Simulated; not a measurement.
## AlRu: geometry relaxation (part 1 of 2)

System: AlRu (Pm-3m, 2 atoms in the cell).
Method: DFT, LDA, PAW with the program's default frozen-core files, scalar-relativistic, no spin polarisation.

The structure was built on a prototype by a generator; it need not be a known phase. It belongs to a series of runs on one base structure; here: bulk cell relaxed. Figures and captions count atoms from 1; the log counts them from 0 in places.

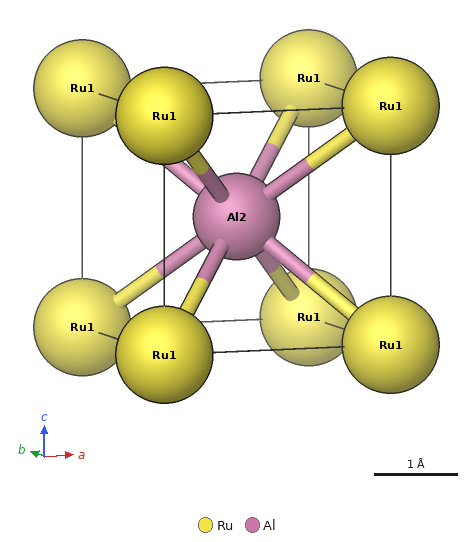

*The starting structure (ball-and-stick view of the cell of the calculation, seen slightly off an axis; atoms are numbered from 1 in the order of the input).*

Near neighbours in the crystal (not all of them lie inside the picture): Ru has 8 Al at 2.54 Å; Al has 8 Ru at 2.54 Å.

### Key numbers

| quantity | value |
| --- | --- |
| outcome | converged |
| space group (tolerance 0.01 Å) | Pm-3m (221) |
| electrons treated | 19 |
| free energy | −6272.4727 eV |
| Fermi energy | 16.602 eV |
| pressure | −0.01 GPa |
| final volume | 25.77 Å³ |
| largest force (length of the vector) at the end | under 0.001 eV/Å |
| final cell | a = 2.954 Å, b = 2.954 Å, c = 2.954 Å, α = 90.00°, β = 90.00°, γ = 90.00° |
| hardware | 2 threads of Intel Xeon (Granite Rapids), 32 GiB of memory available, shared host |
| wall time | 2.4 s (CPU time 4.5 s) |
| peak memory | 0.39 GiB |

### Input file
```yaml
crystal:
  lattice:
    - [2.9282441582, 0.0, 0.0]
    - [0.0, 2.9282441582, 0.0]
    - [0.0, 0.0, 2.9282441582]
  atoms:
    - { symbol: Ru, position: [0.0, 0.0, 0.0] }
    - { symbol: Al, position: [0.5, 0.5, 0.5] }
kpoints:
  mp_grid: { grid: [15, 15, 15] }
scf:
  occupations: { method: fermi_dirac, width: 0.05 }
hamiltonian:
  xc: lda
  pseudopotentials: { kind: paw }
output:
  forces: true
  stress: true
  write_density: true
  write_potential: true
  elf: true
  volumetric_format: npy
relax:
  f_tol: 0.005
  max_steps: 40
  cell: {}
```

Launched with:
```bash
dft run input.yaml --threads 2 --pin off --max-ram 4096MiB --backend cpu --events-out ev --progress --plain --runs-dir out
```

### Log
```
Engine: dft, x86_64-unknown-linux-gnu
Pseudopotentials: kind: paw
Pseudopotential: Ru, paw, valence charge 16, recommended cutoff 420 eV (normal), Ru.paw
Pseudopotential: Al, paw, valence charge 3, recommended cutoff 420 eV (normal), Al.paw
Functional definition: SPW92
  exchange = slater_x
  correlation = pw_c
Crystal: 2 atoms, lattice volume = 25.109 Å³
Basis set: ecut = 420 eV, 461 PW (Γ)
Bands: 14, of which v1, the nominal top of the filled ones, is band 10 counted from 1 (9 counted from 0)
Symmetry: 48 space group operations
Space group: Pm-3m (ITA 221), of the structure as read, at distance tolerance 2.9e-5 Å
k-points: 120 of 3375
Non-local potential: Ru, projectors of the file, l = 0: 3, l = 1: 2, l = 2: 2, l = 3: 1
Non-local potential: Al, projectors of the file, l = 0: 2, l = 1: 2, l = 2: 1
PAW form: soft (Blöchl's): semilocal exchange-correlation on the pseudo side does not see the compensation charge
PAW frozen core: Ru, regenerated for the run's functional, and the local potential with it (the file was generated under x = pbe(κ = 0.804, μ = 0.2195149727645171), c = pbe(β = 0.06672455060314922))
PAW frozen core: Al, regenerated for the run's functional, and the local potential with it (the file was generated under x = pbe(κ = 0.804, μ = 0.2195149727645171), c = pbe(β = 0.06672455060314922))
PAW one-centre angular grid: Ru, 590 points (default); XC on 64 Gauss nodes
PAW one-centre angular grid: Al, 110 points (default); XC on 64 Gauss nodes
Initial density: superposition of atomic densities (neutral atoms: chi_scale 0, normalization atom), corrected by the library's trained network
Initial wavefunctions: pseudopotential atomic-orbital guess
Functional: x = slater, c = lda
SCF iter   1: F=—  HF=-6272.463824 eV  |F-HF|=—  |Δ(HF+E_count)|=         —  Δρ=8.64e-3  dr2=1.72e-2  ethr=1.77e-3  ⟨swp⟩=5.2  Hψ=9259  notcnv=0
preconditioner: auto → none  [metal: Δε(μ)=0.017 eV  Ē_g=9.382 eV  σ=0.050 eV  W_gap=0.09  n_scr=6 (ndim 8)  ℏωp=24.6 eV  f_vac=0.000  D(μ)=1.42/eV (n_scr^D=18)  sad-step TF]
SCF iter   2: F=—  HF=-6272.461573 eV  |F-HF|=—  |Δ(HF+E_count)|=   2.25e-3  Δρ=5.01e-3  dr2=6.81e-3  ethr=9.05e-5  ⟨swp⟩=1.4  Hψ=2693  notcnv=0  defer=3
SCF iter   3: F=—  HF=-6272.460025 eV  |F-HF|=—  |Δ(HF+E_count)|=   1.55e-3  Δρ=5.31e-4  dr2=5.78e-5  ethr=3.58e-5  ⟨swp⟩=2.4  Hψ=2466  notcnv=0  defer=3
SCF iter   4: F=—  HF=-6272.460015 eV  |F-HF|=—  |Δ(HF+E_count)|=   9.28e-6  Δρ=1.49e-4  dr2=3.90e-6  ethr=3.04e-7  ⟨swp⟩=2.1  Hψ=2397  notcnv=0  defer=3
iter 5 did not close the SCF: its close was put off for the readings that it lacked (scf_convergence_deferred on its scf_iter line)
SCF iter   5: F=-6272.460015 eV  HF=-6272.460015 eV  |F-HF|=1.25e-8  |Δ(HF+E_count)|=   5.86e-7  Δρ=1.45e-5  dr2=2.13e-8  ethr=2.06e-8  ⟨swp⟩=2.8  Hψ=2646  notcnv=0  defer=3
SCF iter   6: F=-6272.460015 eV  HF=-6272.460015 eV  |F-HF|=1.07e-10  |Δ(HF+E_count)|=   3.82e-9  Δρ=3.01e-6  dr2=3.53e-10  ethr=1.12e-10  ⟨swp⟩=5.0  Hψ=8638  notcnv=0
SCF 1 converged in 6 iterations: F = -6272.460015 eV  dr2 = 3.53e-10
  greatest PAW one-centre occupation: 1.000 electrons in one spin orbital (limit 2), on the Ru atom at site 0 (counted from 0), in its partial waves of l = 0
relax step   1: F+E_penalty+E_count = -6272.46001481 eV  Δ(F+E_penalty+E_count) = +0.000e0 eV  max|allowed force component| = 4.470e-30 eV/Å  Δτ_max = 0.0000 Å  P = +6.330 GPa  Ω = 25.109 Å³  (6 SCF iters, dr2 threshold 1.00e-7 eV, accepted)
Crystal: 2 atoms, lattice volume = 25.831 Å³
Basis set: ecut = 420 eV, 485 PW (Γ)
Initial density: handed on by an earlier stage of this run
Initial wavefunctions: those handed on with the density
iter 1 solved again at ethr=1.90e-5 eV; its pass at ethr=3.10e-3 eV (dr2=3.61e-3 eV) is discarded
SCF iter   1: F=—  HF=-6272.473375 eV  |F-HF|=—  |Δ(HF+E_count)|=         —  Δρ=3.40e-3  dr2=4.03e-3  ethr=1.90e-5  ⟨swp⟩=2.0  Hψ=10675  notcnv=0
preconditioner: auto → none  [metal: Δε(μ)=0.015 eV  Ē_g=9.160 eV  σ=0.050 eV  W_gap=0.07  n_scr=6 (ndim 8)  ℏωp=24.2 eV  f_vac=0.000  D(μ)=1.46/eV (n_scr^D=18)]
SCF iter   2: F=—  HF=-6272.472433 eV  |F-HF|=—  |Δ(HF+E_count)|=   9.42e-4  Δρ=1.20e-3  dr2=4.10e-4  ethr=1.90e-5  ⟨swp⟩=1.6  Hψ=1970  notcnv=0
SCF iter   3: F=—  HF=-6272.472296 eV  |F-HF|=—  |Δ(HF+E_count)|=   1.37e-4  Δρ=1.88e-4  dr2=8.91e-6  ethr=2.16e-6  ⟨swp⟩=1.9  Hψ=2104  notcnv=0
SCF iter   4: F=—  HF=-6272.472294 eV  |F-HF|=—  |Δ(HF+E_count)|=   2.53e-6  Δρ=2.39e-5  dr2=3.42e-8  ethr=4.69e-8  ⟨swp⟩=2.3  Hψ=2304  notcnv=0
iter 5 did not close the SCF: its close was put off for the readings that it lacked (scf_convergence_deferred on its scf_iter line)
SCF iter   5: F=-6272.472294 eV  HF=-6272.472294 eV  |F-HF|=6.35e-10  |Δ(HF+E_count)|=   2.95e-8  Δρ=2.53e-6  dr2=7.50e-10  ethr=1.80e-10  ⟨swp⟩=2.6  Hψ=2659  notcnv=0
SCF iter   6: F=-6272.472294 eV  HF=-6272.472294 eV  |F-HF|=7.28e-12  |Δ(HF+E_count)|=  1.98e-10  Δρ=6.15e-7  dr2=1.28e-11  ethr=3.95e-12  ⟨swp⟩=4.2  Hψ=7703  notcnv=0
SCF 2 converged in 6 iterations: F = -6272.472294 eV  dr2 = 1.28e-11
relax step   2: F+E_penalty+E_count = -6272.47229393 eV  Δ(F+E_penalty+E_count) = -1.228e-2 eV  max|allowed force component| = 8.053e-31 eV/Å  Δτ_max = 0.0000 Å  P = -0.609 GPa  Ω = 25.831 Å³  energy of the carried Pulay correction = -2.265e-4 eV  (6 SCF iters, dr2 threshold 2.00e-7 eV, accepted)
Crystal: 2 atoms, lattice volume = 25.766 Å³
iter 1 solved again at ethr=1.74e-7 eV; its pass at ethr=3.10e-3 eV (dr2=3.30e-5 eV) is discarded
SCF iter   1: F=—  HF=-6272.472452 eV  |F-HF|=—  |Δ(HF+E_count)|=         —  Δρ=3.05e-4  dr2=3.25e-5  ethr=1.74e-7  ⟨swp⟩=2.1  Hψ=9634  notcnv=0
preconditioner: auto → none  [metal: Δε(μ)=0.007 eV  Ē_g=9.159 eV  σ=0.050 eV  W_gap=0.03  n_scr=6 (ndim 8)  ℏωp=24.3 eV  f_vac=0.000  D(μ)=1.46/eV (n_scr^D=18)]
SCF iter   2: F=—  HF=-6272.472444 eV  |F-HF|=—  |Δ(HF+E_count)|=   7.47e-6  Δρ=1.07e-4  dr2=3.20e-6  ethr=1.71e-7  ⟨swp⟩=1.5  Hψ=1909  notcnv=0
iter 3 did not close the SCF: its close was put off for the readings that it lacked (scf_convergence_deferred on its scf_iter line)
SCF iter   3: F=-6272.472443 eV  HF=-6272.472443 eV  |F-HF|=6.44e-8  |Δ(HF+E_count)|=   1.05e-6  Δρ=1.74e-5  dr2=7.83e-8  ethr=1.68e-8  ⟨swp⟩=1.9  Hψ=2039  notcnv=0
iter 4 did not close the SCF: its close was put off for the readings that it lacked (scf_convergence_deferred on its scf_iter line)
SCF iter   4: F=-6272.472443 eV  HF=-6272.472443 eV  |F-HF|=1.68e-10  |Δ(HF+E_count)|=   1.90e-8  Δρ=2.19e-6  dr2=3.00e-10  ethr=4.12e-10  ⟨swp⟩=2.4  Hψ=2358  notcnv=0
iter 5 did not close the SCF: its close was put off for the readings that it lacked (scf_convergence_deferred on its scf_iter line)
SCF iter   5: F=-6272.472443 eV  HF=-6272.472443 eV  |F-HF|=1.18e-11  |Δ(HF+E_count)|=  2.30e-10  Δρ=2.85e-7  dr2=1.20e-11  ethr=1.58e-12  ⟨swp⟩=2.5  Hψ=2629  notcnv=0
SCF iter   6: F=-6272.472443 eV  HF=-6272.472443 eV  |F-HF|=1.82e-12  |Δ(HF+E_count)|=  4.55e-12  Δρ=6.62e-8  dr2=1.90e-13  ethr=1.00e-12  ⟨swp⟩=3.8  Hψ=6400  notcnv=0
SCF 3 converged in 6 iterations: F = -6272.472443 eV  dr2 = 1.90e-13
relax step   3: F+E_penalty+E_count = -6272.47244304 eV  Δ(F+E_penalty+E_count) = -1.491e-4 eV  max|allowed force component| = 5.341e-32 eV/Å  Δτ_max = 0.0000 Å  P = -0.026 GPa  Ω = 25.766 Å³  energy of the carried Pulay correction = -2.063e-4 eV  (6 SCF iters, dr2 threshold 2.00e-7 eV, accepted)
Initial wavefunctions: pseudopotential atomic-orbital guess (no wavefunctions were taken with the density)
iter 1 solved again at ethr=8.82e-9 eV; its pass at ethr=3.10e-3 eV (dr2=1.68e-6 eV) is discarded
SCF iter   1: F=—  HF=-6272.472683 eV  |F-HF|=—  |Δ(HF+E_count)|=         —  Δρ=3.59e-5  dr2=1.96e-8  ethr=8.82e-9  ⟨swp⟩=3.0  Hψ=13639  notcnv=0
preconditioner: auto → none  [metal: Δε(μ)=0.007 eV  Ē_g=9.160 eV  σ=0.050 eV  W_gap=0.03  n_scr=6 (ndim 8)  ℏωp=24.3 eV  f_vac=0.000  D(μ)=1.46/eV (n_scr^D=18)]
SCF iter   2: F=—  HF=-6272.472683 eV  |F-HF|=—  |Δ(HF+E_count)|=   9.51e-8  Δρ=1.79e-5  dr2=4.64e-9  ethr=1.03e-10  ⟨swp⟩=2.0  Hψ=2309  notcnv=0
SCF iter   3: F=—  HF=-6272.472683 eV  |F-HF|=—  |Δ(HF+E_count)|=   3.19e-8  Δρ=9.23e-7  dr2=1.24e-10  ethr=2.44e-11  ⟨swp⟩=2.4  Hψ=2162  notcnv=0
iter 4 did not close the SCF: its close was put off for the readings that it lacked (scf_convergence_deferred on its scf_iter line)
SCF iter   4: F=-6272.472683 eV  HF=-6272.472683 eV  |F-HF|=1.82e-12  |Δ(HF+E_count)|=  2.73e-11  Δρ=2.81e-7  dr2=8.77e-12  ethr=1.00e-12  ⟨swp⟩=1.6  Hψ=1966  notcnv=0
iter 5 did not close the SCF: its close was put off for the readings that it lacked (scf_convergence_deferred on its scf_iter line)
SCF iter   5: F=-6272.472683 eV  HF=-6272.472683 eV  |F-HF|=1.82e-12  |Δ(HF+E_count)|=  7.28e-12  Δρ=1.51e-8  dr2=5.91e-14  ethr=1.00e-12  ⟨swp⟩=1.0  Hψ=1680  notcnv=0
iter 6 did not close the SCF: its close was put off for the readings that it lacked (scf_convergence_deferred on its scf_iter line)
SCF iter   6: F=-6272.472683 eV  HF=-6272.472683 eV  |F-HF|=0.00e0  |Δ(HF+E_count)|=  1.82e-12  Δρ=2.59e-9  dr2=7.00e-16  ethr=1.00e-12  ⟨swp⟩=1.0  Hψ=1680  notcnv=0
iter 7 did not close the SCF: its close was put off for the readings that it lacked (scf_convergence_deferred on its scf_iter line)
SCF iter   7: F=-6272.472683 eV  HF=-6272.472683 eV  |F-HF|=0.00e0  |Δ(HF+E_count)|=    0.00e0  Δρ=9.94e-10  dr2=1.56e-16  ethr=1.00e-12  ⟨swp⟩=1.0  Hψ=1680  notcnv=0
SCF iter   8: F=-6272.472683 eV  HF=-6272.472683 eV  |F-HF|=0.00e0  |Δ(HF+E_count)|=    0.00e0  Δρ=1.39e-10  dr2=1.74e-18  ethr=1.00e-12  ⟨swp⟩=2.0  Hψ=4233  notcnv=0
SCF 4 converged in 8 iterations: F = -6272.472683 eV  dr2 = 1.74e-18
relax step   4: F+E_penalty+E_count = -6272.47268319 eV  Δ(F+E_penalty+E_count) = -2.401e-4 eV  max|allowed force component| = 9.039e-32 eV/Å  Δτ_max = 0.0000 Å  P = -0.007 GPa  Ω = 25.766 Å³  stress off target by 6.76e-3 GPa  SCF on the basis re-selected at this cell (its energy is not comparable with the rows above)  (8 SCF iters)
```

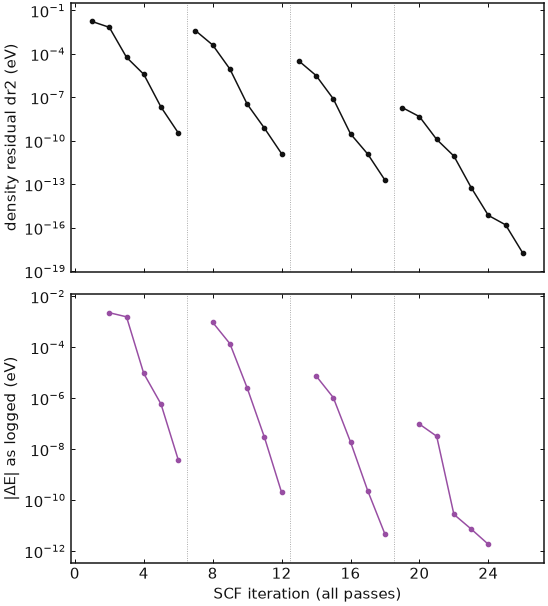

*Convergence of the self-consistent field: density residual dr2 and size of the energy change against the SCF iteration. The dotted lines part the SCF passes of the relaxation: geometry steps, rejected trials and re-solves on a re-selected basis.*

The passes take 6, 6, 6 and 8 iterations.

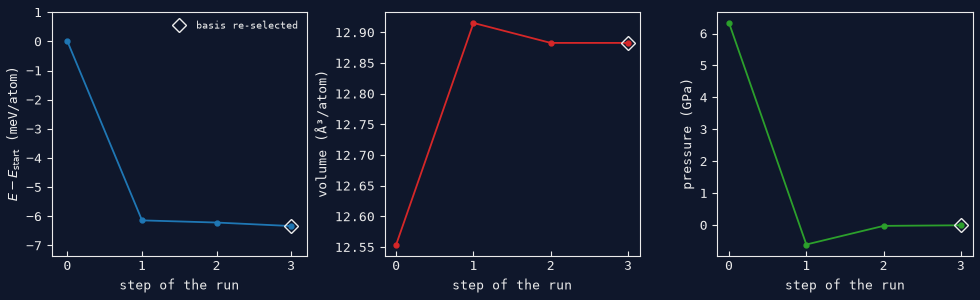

*Progress of the relaxation, step by step (the first geometry is step 0 here and step 1 in the log).*
